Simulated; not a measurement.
**CrCdB3: one candidate structure**

Where does CrCdB3 go from the start given, cubic perovskite type (Pm-3m, No. 221)?

Computed with an electronic-structure code (DFT PBE, scalar-relativistic, plane waves, PAW, unless a step's input says otherwise).

## Step 1: The structure to begin with

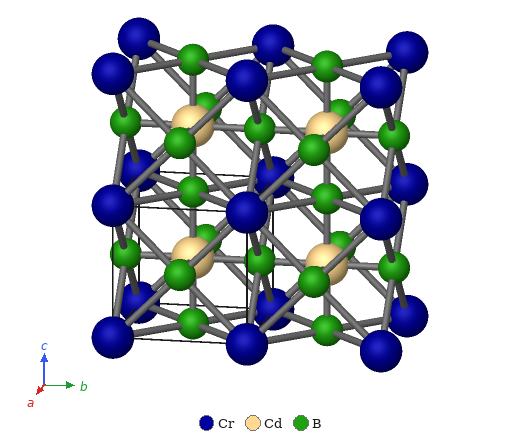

Start, viewed slightly off an axis; chromium blue, cadmium orange, boron green. 1×2×2 cells are drawn. Atoms on the faces are drawn again on the opposite ones.

Structure file:

```xyz
5
Lattice="3.7359 0.0000 0.0000 0.0000 3.7359 0.0000 0.0000 0.0000 3.7359" Properties=species:S:1:pos:R:3 pbc="T T T"
Cr    0.0000    0.0000    0.0000
Cd    1.8679    1.8679    1.8679
B     0.0000    1.8679    1.8679
B     1.8679    0.0000    1.8679
B     1.8679    1.8679    0.0000
```

## Step 2: Probe: one point at the start

The input, input.yaml:

```yaml
crystal:
  lattice:
    - [3.7358727034, 0.0, 0.0]
    - [0.0, 3.7358727034, 0.0]
    - [0.0, 0.0, 3.7358727034]
  atoms:
    - { symbol: Cr, position: [0.0, 0.0, 0.0], spin: 3.0 }
    - { symbol: Cd, position: [0.5, 0.5, 0.5] }
    - { symbol: B, position: [0.0, 0.5, 0.5] }
    - { symbol: B, position: [0.5, 0.0, 0.5] }
    - { symbol: B, position: [0.5, 0.5, 0.0] }
basis:
  ecutwfc: 420
kpoints:
  mp_grid: { grid: [6, 6, 6] }
hamiltonian:
  xc: pbe
scf:
  occupations: { method: gaussian, width: 0.1 }
  lower_state_search: "off"
output:
  forces: true
  stress: true
  eigenvalues: true
  populations: true
magnetization:
  spin_polarized: true
```

The run is started by

```bash
> dft run input.yaml --threads 1 --pin off --max-ram 2560MiB --backend cpu --events-out ev --progress --plain --runs-dir out
```

What it wrote (excerpt; [...] marks lines left out):

```text
Warning: RAYON_NUM_THREADS=1 ignored (pool sized by the plan → 1); use --threads N
[...]
Pseudopotentials: kind: paw
Pseudopotential: Cr, paw, valence charge 14, recommended cutoff 420 eV (normal), Cr.paw
Pseudopotential: Cd, paw, valence charge 20, recommended cutoff 420 eV (normal), Cd.paw
Pseudopotential: B, paw, valence charge 3, recommended cutoff 420 eV (normal), B.paw
Functional definition: PBE
[...]
Crystal: 5 atoms, lattice volume = 52.141 Å³
Basis set: ecut = 420 eV, 1021 PW (Γ), exchange–correlation on 50×50×50 points (8 copies of the dense FFT grid, shifted against one another)
Bands: 28, of which v1, the nominal top of the filled ones, is band 22 counted from 1 (21 counted from 0)
Symmetry: 48 space group operations
Space group: Pm-3m (ITA 221), of the structure as read, at distance tolerance 3.7e-5 Å
Magnetic group: BNS 221.92 (UNI 1594), of the structure as read, at distance tolerance 3.7e-5 Å
k-points: 20 of 216
[...]
Starting moments: Σ|m| = 3 μB on 1 of 5 sites
[...]
SCF iter   1: F=—  HF=-12089.798264 eV  |F-HF|=—  |Δ(HF+E_count)|=         —  Δρ=2.25e-1 (↑2.25e-1 ↓8.81e-2)  dr2=6.67e1  dr2_m=3.03e0  M=1.055 μB ∫|m|=1.076 μB  β_m=0.30  ethr=3.10e-3  ⟨swp⟩=5.3  Hψ=4031  notcnv=0
[...]
spin=Collinear: Kerker preconditioning applied to the charge; magnetization (m = ρ↑ − ρ↓) channel mixes plain (no charge-response kernel on spin).
[...]
SCF converged after 12 iterations
Magnetization: 2.8785 μB (22.9392 up, 20.0608 down)
Absolute magnetization: 3.6186 μB (∫|ρ↑−ρ↓|, with the PAW one-centre terms)
Spin contamination: 0.3317 ħ² per cell (⟨S²⟩ above its minimum at these occupations)
Per-site moments (μB) at R_I (Å): [(2.9588927217700682, 1.089685130417342), (-0.03333483852410996, 0.7705237450762501), (-0.050935460956006776, 0.7705237450762501), (-0.05093546095600695, 0.7705237450762501), (-0.05093546095600692, 0.7705237450762501)]
Free energy (F): -12083.807826 eV
[...]
E sigma→0 (E₀):  -12083.801764 eV
Entropy (-TS):   -0.012124 eV (-2.425 meV/atom)
Fermi energy:    15.599585 eV
[...]
--- Forces (eV/Å), atoms counted from 1 ---
  atom   1  Cr     0.00000000     0.00000000    -0.00000000
  atom   2  Cd     0.00000000    -0.00000000    -0.00000000
  atom   3  B      0.00000000     0.00000000    -0.00000000
  atom   4  B      0.00000000     0.00000000     0.00000000
  atom   5  B      0.00000000     0.00000000     0.00000000
[...]
--- Stress (GPa, compression-positive) ---
       66.321634       0.000000       0.000000
        0.000000      66.321634       0.000000
        0.000000       0.000000      66.321634
  P = ⅓ Tr σ = 66.3216 GPa (663.216 kbar)
--- Band table (eV; the first three rows and the last of 40) ---
[...]
--- Löwdin populations: 5 sites ---
  site symbol       q [e]    m [muB]
     0     Cr     13.3197     3.2397
     1     Cd     17.9813    -0.0125
     2      B      3.8443    -0.1186
     3      B      3.8443    -0.1186
     4      B      3.8443    -0.1186
  spilling = 0.003863 (of n_electrons = 43.000000)
```

It took 6.2 s on 1 thread of Arm Neoverse V1, shared host; peak memory 0.34 GiB.

Site by site:

```csv
atom,moment in the atom's sphere (μB),Löwdin electrons
Cr1,2.96,13.32
Cd2,-0.03,17.98
B3,-0.05,3.84
B4,-0.05,3.84
B5,-0.05,3.84
```

The Löwdin counts miss 0.17 of the 43 electrons, which the atomic orbitals do not span, so they are no charges.

The probe gives pressure 66.3 GPa, largest force 0.00 eV/Å, gap on this mesh none (metal). With stress or forces this large, a rough relaxation on a coarse mesh goes ahead of the careful one.

## Step 3: A loose first relaxation

input.yaml, as its differences from that of step 2:

```diff
@@ -6,3 +6,3 @@
   atoms:
-    - { symbol: Cr, position: [0.0, 0.0, 0.0], spin: 3.0 }
+    - { symbol: Cr, position: [0.0, 0.0, 0.0], spin: 3.25 }
     - { symbol: Cd, position: [0.5, 0.5, 0.5] }
@@ -27 +27,6 @@
   spin_polarized: true
+relax:
+  adjacent_minimum: "off"
+  f_tol: 0.04
+  max_steps: 70
+  cell: { stress_tol: 0.4 }
```

The run is started by

```bash
> dft run input.yaml --threads 1 --pin off --max-ram 2560MiB --backend cpu --events-out ev --progress --plain --runs-dir out
```

What it wrote:

```text
Warning: RAYON_NUM_THREADS=1 ignored (pool sized by the plan → 1); use --threads N
Engine: dft, aarch64-unknown-linux-gnu
Pseudopotentials: kind: paw
Pseudopotential: Cr, paw, valence charge 14, recommended cutoff 420 eV (normal), Cr.paw
Pseudopotential: Cd, paw, valence charge 20, recommended cutoff 420 eV (normal), Cd.paw
Pseudopotential: B, paw, valence charge 3, recommended cutoff 420 eV (normal), B.paw
Functional definition: PBE
  parameter kappa = 0.804
  parameter beta = 0.06672455060314922
  exchange = pbe_x(kappa = kappa, mu = beta*pi^2/3)
  correlation = pbe_c(beta = beta)
Crystal: 5 atoms, lattice volume = 52.141 Å³
Basis set: ecut = 420 eV, 1021 PW (Γ), exchange–correlation on 50×50×50 points (8 copies of the dense FFT grid, shifted against one another)
Bands: 29, of which v1, the nominal top of the filled ones, is band 22 counted from 1 (21 counted from 0)
Symmetry: 48 space group operations
Space group: Pm-3m (ITA 221), of the structure as read, at distance tolerance 3.7e-5 Å
Magnetic group: BNS 221.92 (UNI 1594), of the structure as read, at distance tolerance 3.7e-5 Å
k-points: 20 of 216
Non-local potential: Cr, projectors of the file, l = 0: 3, l = 1: 2, l = 2: 3, l = 3: 1
Non-local potential: Cd, projectors of the file, l = 0: 3, l = 1: 2, l = 2: 2, l = 3: 1
Non-local potential: B, projectors of the file, l = 0: 2, l = 1: 2, l = 2: 1
PAW form: soft (Blöchl's): semilocal exchange-correlation on the pseudo side does not see the compensation charge
PAW one-centre angular grid: Cr, 590 points (default); XC on 64 Gauss nodes
PAW one-centre angular grid: Cd, 590 points (default); XC on 64 Gauss nodes
PAW one-centre angular grid: B, 110 points (default); XC on 64 Gauss nodes
Initial density: superposition of atomic densities (chi_scale 0.1, normalization cell)
Starting moments: Σ|m| = 3.25 μB on 1 of 5 sites
Initial wavefunctions: pseudopotential atomic-orbital guess
Functional: x = pbe(κ = 0.804, μ = 0.2195149727645171), c = pbe(β = 0.06672455060314922)
SCF iter   1: F=—  HF=-12089.650699 eV  |F-HF|=—  |Δ(HF+E_count)|=         —  Δρ=2.29e-1 (↑2.29e-1 ↓8.32e-2)  dr2=6.50e1  dr2_m=3.52e0  M=1.137 μB ∫|m|=1.160 μB  β_m=0.30  ethr=3.10e-3  ⟨swp⟩=5.7  Hψ=4234  notcnv=0
preconditioner: auto → Kerker (q_TF=auto, 2.642 Å⁻¹)  [metal: Δε(μ)=0.064 eV  Ē_g=9.894 eV  σ=0.100 eV  W_gap=0.34  n_scr=18 (ndim 8)  ℏωp=26.7 eV  f_vac=0.000  D(μ)=3.84/eV (n_scr^D=32)]
spin=Collinear: Kerker preconditioning applied to the charge; magnetization (m = ρ↑ − ρ↓) channel mixes plain (no charge-response kernel on spin).
SCF iter   2: F=—  HF=-12086.375743 eV  |F-HF|=—  |Δ(HF+E_count)|=    3.27e0  Δρ=1.25e-1 (↑1.25e-1 ↓7.58e-2)  dr2=2.25e1  dr2_m=3.42e-1  M=3.099 μB ∫|m|=3.329 μB  β_m=0.30  ethr=3.10e-3  ⟨swp⟩=3.6  Hψ=2915  notcnv=0  defer=79
SCF iter   3: F=—  HF=-12084.111556 eV  |F-HF|=—  |Δ(HF+E_count)|=    2.26e0  Δρ=2.77e-2 (↑2.77e-2 ↓2.31e-2)  dr2=1.12e0  dr2_m=4.87e-2  M=3.014 μB ∫|m|=3.328 μB  β_m=0.30  ethr=3.10e-3  ⟨swp⟩=2.8  Hψ=2488  notcnv=0  defer=82
Mixer restart at iter 3: flushing history
spin-set hold released at iteration 3 (the charge has settled, or the pull on large starting moments outlasts its swing): the magnetisation degrees of freedom join the quasi-Newton model from the next iteration; the mixer history was flushed
SCF iter   4: F=—  HF=-12083.912943 eV  |F-HF|=—  |Δ(HF+E_count)|=   1.99e-1  Δρ=1.64e-2 (↑1.64e-2 ↓1.60e-2)  dr2=4.43e-1  dr2_m=1.96e-2  M=2.972 μB ∫|m|=3.340 μB  β_m=0.52  ethr=2.60e-3  ⟨swp⟩=2.1  Hψ=1630  notcnv=0  defer=70
SCF iter   5: F=—  HF=-12083.829857 eV  |F-HF|=—  |Δ(HF+E_count)|=   8.31e-2  Δρ=2.18e-2 (↑2.18e-2 ↓5.48e-3)  dr2=3.75e-1  dr2_m=4.29e-2  M=3.021 μB ∫|m|=3.548 μB  β_m=0.43  ethr=1.03e-3  ⟨swp⟩=2.3  Hψ=1868  notcnv=0  defer=70
SCF iter   6: F=—  HF=-12083.803086 eV  |F-HF|=—  |Δ(HF+E_count)|=   2.68e-2  Δρ=4.30e-3 (↑3.78e-3 ↓4.30e-3)  dr2=1.03e-2  dr2_m=2.56e-3  M=2.924 μB ∫|m|=3.487 μB  β_m=0.58  ethr=8.73e-4  ⟨swp⟩=2.3  Hψ=1552  notcnv=0  defer=69
SCF iter   7: F=—  HF=-12083.807368 eV  |F-HF|=—  |Δ(HF+E_count)|=   4.28e-3  Δρ=2.81e-3 (↑2.81e-3 ↓9.12e-4)  dr2=4.81e-3  dr2_m=1.22e-3  M=2.913 μB ∫|m|=3.570 μB  β_m=0.72  ethr=2.41e-5  ⟨swp⟩=2.0  Hψ=1916  notcnv=0  defer=69
SCF iter   8: F=—  HF=-12083.807715 eV  |F-HF|=—  |Δ(HF+E_count)|=   3.48e-4  Δρ=5.70e-4 (↑3.47e-4 ↓5.70e-4)  dr2=2.67e-4  dr2_m=5.25e-5  M=2.886 μB ∫|m|=3.590 μB  β_m=0.86  ethr=1.12e-5  ⟨swp⟩=1.8  Hψ=1268  notcnv=0  defer=69
SCF iter   9: F=—  HF=-12083.807833 eV  |F-HF|=—  |Δ(HF+E_count)|=   1.17e-4  Δρ=1.42e-4 (↑1.42e-4 ↓1.40e-4)  dr2=2.11e-6  dr2_m=8.36e-6  M=2.881 μB ∫|m|=3.605 μB  β_m=0.93  ethr=6.22e-7  ⟨swp⟩=2.0  Hψ=1432  notcnv=0  defer=69
SCF iter  10: F=—  HF=-12083.807828 eV  |F-HF|=—  |Δ(HF+E_count)|=   4.48e-6  Δρ=2.08e-4 (↑2.08e-4 ↓3.62e-5)  dr2=3.50e-5  dr2_m=3.95e-6  M=2.880 μB ∫|m|=3.612 μB  β_m=0.93  ethr=4.91e-9  ⟨swp⟩=2.0  Hψ=1979  notcnv=0  defer=69
SCF iter  11: F=—  HF=-12083.807826 eV  |F-HF|=—  |Δ(HF+E_count)|=   2.62e-6  Δρ=1.43e-5 (↑1.43e-5 ↓7.17e-6)  dr2=1.62e-7  dr2_m=3.66e-8  M=2.879 μB ∫|m|=3.611 μB  β_m=0.96  ethr=4.91e-9  ⟨swp⟩=2.0  Hψ=1917  notcnv=0  defer=69
SCF iter  12: F=-12083.807826 eV  HF=-12083.807826 eV  |F-HF|=4.18e-8  |Δ(HF+E_count)|=   2.28e-9  Δρ=6.55e-6 (↑6.55e-6 ↓3.58e-6)  dr2=4.84e-8  dr2_m=5.37e-9  M=2.878 μB ∫|m|=3.611 μB  ethr=2.33e-10  ⟨swp⟩=7.4  Hψ=3804  notcnv=0
SCF 1 converged in 12 iterations: F = -12083.807826 eV  dr2 = 4.84e-8
relax step   1: F+E_penalty+E_count = -12083.80782577 eV  Δ(F+E_penalty+E_count) = +0.000e0 eV  max|allowed force component| = 1.315e-29 eV/Å  Δτ_max = 0.0000 Å  P = +66.322 GPa  Ω = 52.141 Å³  (12 SCF iters, dr2 threshold 1.00e-7 eV, accepted)
[... from here on, the SCF cycles and remarks between the steps are left out ...]
relax step   2: F+E_penalty+E_count = -12086.16237936 eV  Δ(F+E_penalty+E_count) = -2.355e0 eV  max|allowed force component| = 7.163e-29 eV/Å  Δτ_max = 0.0000 Å  P = +32.404 GPa  Ω = 60.144 Å³  energy of the carried Pulay correction = -8.925e-3 eV  (11 SCF iters, dr2 threshold 5.00e-7 eV, accepted)
relax step   3: F+E_penalty+E_count = -12087.29476233 eV  Δ(F+E_penalty+E_count) = -1.132e0 eV  max|allowed force component| = 8.546e-30 eV/Å  Δτ_max = 0.0000 Å  P = +11.304 GPa  Ω = 68.927 Å³  energy of the carried Pulay correction = -1.737e-2 eV  (9 SCF iters, dr2 threshold 5.00e-7 eV, accepted)
relax step   4: F+E_penalty+E_count = -12087.53117979 eV  Δ(F+E_penalty+E_count) = -2.364e-1 eV  max|allowed force component| = 1.014e-29 eV/Å  Δτ_max = 0.0000 Å  P = +2.440 GPa  Ω = 74.762 Å³  energy of the carried Pulay correction = -2.235e-2 eV  (9 SCF iters, dr2 threshold 5.00e-7 eV, accepted)
relax step   5: F+E_penalty+E_count = -12087.54428009 eV  Δ(F+E_penalty+E_count) = -1.310e-2 eV  max|allowed force component| = 3.971e-29 eV/Å  Δτ_max = 0.0000 Å  P = -0.136 GPa  Ω = 76.841 Å³  energy of the carried Pulay correction = -2.402e-2 eV  (7 SCF iters, dr2 threshold 5.00e-7 eV, accepted)
relax step   6: F+E_penalty+E_count = -12087.71452937 eV  Δ(F+E_penalty+E_count) = -1.702e-1 eV  max|allowed force component| = 9.955e-29 eV/Å  Δτ_max = 0.0000 Å  P = +3.079 GPa  Ω = 76.841 Å³  stress off target by 3.08e0 GPa  SCF on the basis re-selected at this cell (its energy is not comparable with the rows above)  (8 SCF iters)
relax step   7: F+E_penalty+E_count = -12087.74496072 eV  Δ(F+E_penalty+E_count) = -3.043e-2 eV  max|allowed force component| = 6.127e-30 eV/Å  Δτ_max = 0.0000 Å  P = +0.829 GPa  Ω = 79.516 Å³  energy of the carried Pulay correction = -1.971e-3 eV  (7 SCF iters, dr2 threshold 5.00e-7 eV, accepted)
relax step   8: F+E_penalty+E_count = -12087.74668567 eV  Δ(F+E_penalty+E_count) = -1.725e-3 eV  max|allowed force component| = 1.854e-29 eV/Å  Δτ_max = 0.0000 Å  P = -0.029 GPa  Ω = 80.601 Å³  energy of the carried Pulay correction = -2.932e-3 eV  (6 SCF iters, dr2 threshold 5.00e-7 eV, accepted)
relax step   9: F+E_penalty+E_count = -12087.74936314 eV  Δ(F+E_penalty+E_count) = -2.677e-3 eV  max|allowed force component| = 8.230e-30 eV/Å  Δτ_max = 0.0000 Å  P = -0.051 GPa  Ω = 80.601 Å³  stress off target by 5.14e-2 GPa  SCF on the basis re-selected at this cell (its energy is not comparable with the rows above)  (6 SCF iters)
basis re-selected at this cell: Δ(F+E_penalty+E_count) = -2.677e-3 eV, ΔP = -0.023 GPa vs the last step (what re-selecting the basis moved, of the pressure what is left beyond the Pulay correction that the steps carried, after the strain that the cell walked since its last selection, with what the two solves' SCF thresholds leave and, on support functions, any second-order correction that the steps lacked; it is no measure of the basis error at this ecutwfc). This SCF's stress stands 5.14e-2 GPa from its target on what of the cell is left free (relax.cell.stress_tol is 4.00e-1 GPa) and its largest allowed force component is 8.23e-30 eV/Å (relax.f_tol is 4.00e-2 eV/Å): within both
SCF converged after 6 iterations
Magnetization: 4.2233 μB (23.6117 up, 19.3883 down)
Absolute magnetization: 4.4465 μB (∫|ρ↑−ρ↓|, with the PAW one-centre terms)
Spin contamination: 0.3198 ħ² per cell (⟨S²⟩ above its minimum at these occupations)
Per-site moments (μB) at R_I (Å): [(3.983100223917273, 1.2599574474063988), (-0.003782897357218279, 0.8909244550675576), (-0.006668094167868575, 0.8909244550675576), (-0.006668094167868865, 0.8909244550675576), (-0.006668094167868209, 0.8909244550675576)]
Free energy (F): -12087.749363 eV
Harris-Foulkes:  -12087.749363 eV  (|F-HF|=6.42e-10)
Internal energy: -12087.736906 eV  (E = F + TS)
E sigma→0 (E₀):  -12087.743135 eV
Entropy (-TS):   -0.012457 eV (-2.491 meV/atom)
Fermi energy:    8.412985 eV
--- Per-component energies (eV) ---
  E_band       = -782.755853
  E_kinetic    = 958.289236
  E_local      = -5867.249050  (includes V_loc(G=0)·N_el)
  E_nonlocal   = 160.099766
  E_hartree    = 2625.442431
  E_xc         = -400.961907
  E_vxc        = -498.602289  (∫ρ·V_xc dr)
  E_paw        = -5513.934670  (= ΣΔE_a)
  E_vpaw       = -786.179724  (= ΣTr[D̂ρ^β])
  E_aug_tail   = 0.000423  (compensation charges beyond the density's cutoff)
  E_ewald      = -4049.423134
  E_smearing   = -0.012457  (= −TS)
  E_closure    = 0.000000  (closes the sum)
  Σ components = -12087.749363   (vs F -12087.749363, Δ=0.00e0)
--- Forces (eV/Å), atoms counted from 1 ---
  atom   1  Cr    -0.00000000    -0.00000000     0.00000000
  atom   2  Cd    -0.00000000    -0.00000000     0.00000000
  atom   3  B      0.00000000    -0.00000000     0.00000000
  atom   4  B     -0.00000000    -0.00000000    -0.00000000
  atom   5  B     -0.00000000     0.00000000     0.00000000
  max |Σ_I F_I| component: 1.15e-29 eV/Å
--- Stress (GPa, compression-positive) ---
       -0.051371      -0.000000      -0.000000
       -0.000000      -0.051371       0.000000
       -0.000000       0.000000      -0.051371
  P = ⅓ Tr σ = -0.0514 GPa (-0.514 kbar)
--- Band table (eV; the first three rows and the last of 40) ---
  k-point 0 ↑: bands = ["-95.2720", "-64.0589", "-56.3077", "-56.3077", "-56.3077", "-35.4384", "-35.4384", "-35.4384", "-2.2723", "-2.2723", "-1.9594", "-1.0809", "-1.0809", "-1.0809", "5.2776", "5.2776", "5.2776", "5.6530", "5.6530", "7.5109", "7.5109", "7.5109", "8.1603", "8.1603", "9.3702", "10.2524", "10.2524", "10.2524", "10.7250"]
[... 3 lines left out ...]
--- Relaxed structure (7 steps of the walk, 7 accepted, 2 SCFs on fresh bases) ---
  F+E_penalty+E_count = -12087.74936314 eV   max|allowed force component| = 8.230e-30 eV/Å   (the final SCF, on the basis selected at the relaxed cell)
  cell:  # Å, volume = 80.6011 Å³
    - [4.319633721539673, 2.816672543666332e-33, -2.567906592516313e-34]
    - [2.816672543666332e-33, 4.319633721539673, -5.1358131850326295e-34]
    - [-7.703719777548942e-34, -5.1358131850326295e-34, 4.319633721539673]
  atoms:
    - { symbol: Cr, position: [4.2503833553021074e-35, -4.296028660026483e-37, 1.100857344062357e-36] }
    - { symbol: Cd, position: [0.5, 0.5, 0.5] }
    - { symbol: B, position: [-1.3210288128927425e-35, 0.5, 0.5] }
    - { symbol: B, position: [0.5, 3.3294222113627904e-36, 0.5] }
    - { symbol: B, position: [0.5, 0.5, 4.296028660092467e-37] }
--- Löwdin populations: 5 sites ---
  site symbol       q [e]    m [muB]
     0     Cr     13.1980     4.2823
     1     Cd     18.2759     0.0021
     2      B      3.7799    -0.0269
     3      B      3.7799    -0.0269
     4      B      3.7799    -0.0269
  spilling = 0.004335 (of n_electrons = 43.000000)
```

It took 51 s on 1 thread of Arm Neoverse V1, shared host; peak memory 0.4 GiB.

Relaxation path:

| step | E - E(step 1) (eV/cell) | largest force component (eV/Å) | pressure (GPa) | volume (Å³) |
| --- | --- | --- | --- | --- |
| 1 | 0.0000 | 0.0000 | 66.32 | 52.14 |
| 2 | -2.3546 | 0.0000 | 32.40 | 60.14 |
| 3 | -3.4869 | 0.0000 | 11.30 | 68.93 |
| 4 | -3.7234 | 0.0000 | 2.44 | 74.76 |
| 5 | -3.7365 | 0.0000 | -0.14 | 76.84 |
| 6 | -3.9067 | 0.0000 | 3.08 | 76.84 |
| 7 | -3.9371 | 0.0000 | 0.83 | 79.52 |
| 8 | -3.9389 | 0.0000 | -0.03 | 80.60 |
| 9 | -3.9415 | 0.0000 | -0.05 | 80.60 |

Step 1 is the start. Steps 6, 9 each repeat the geometry before them on a plane-wave basis chosen anew, so the energy can jump there without any move.

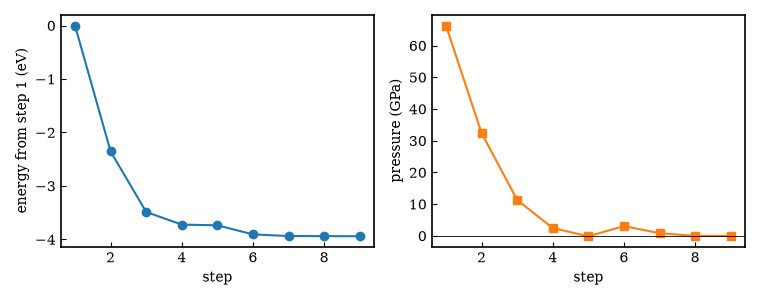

Energy and pressure along the relaxation.

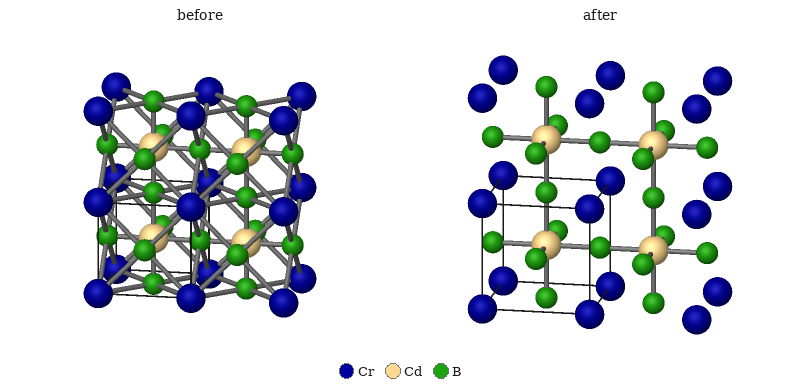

Before and after, at one scale.

|  | before | after | change |
| --- | --- | --- | --- |
| a (Å) | 3.736 | 4.320 | +15.6 % |
| b (Å) | 3.736 | 4.320 | +15.6 % |
| c (Å) | 3.736 | 4.320 | +15.6 % |
| volume (Å³/atom) | 10.43 | 16.12 | +54.6 % |
| shortest distance (Å) | 1.868 | 2.160 | +15.6 % |
| space group (0.01 Å) | Pm-3m | Pm-3m | same |

Forces and stress were held to the start's 48 operations: a distortion of lower symmetry was not tested.

Per atom:

```csv
atom,moment in the atom's sphere (μB),Löwdin electrons
Cr1,3.98,13.20
Cd2,0.00,18.28
B3,-0.01,3.78
B4,-0.01,3.78
B5,-0.01,3.78
```

The Löwdin counts miss 0.19 of the 43 electrons, which the atomic orbitals do not span, so they are no charges.

(Continued in part 2 of 2.)
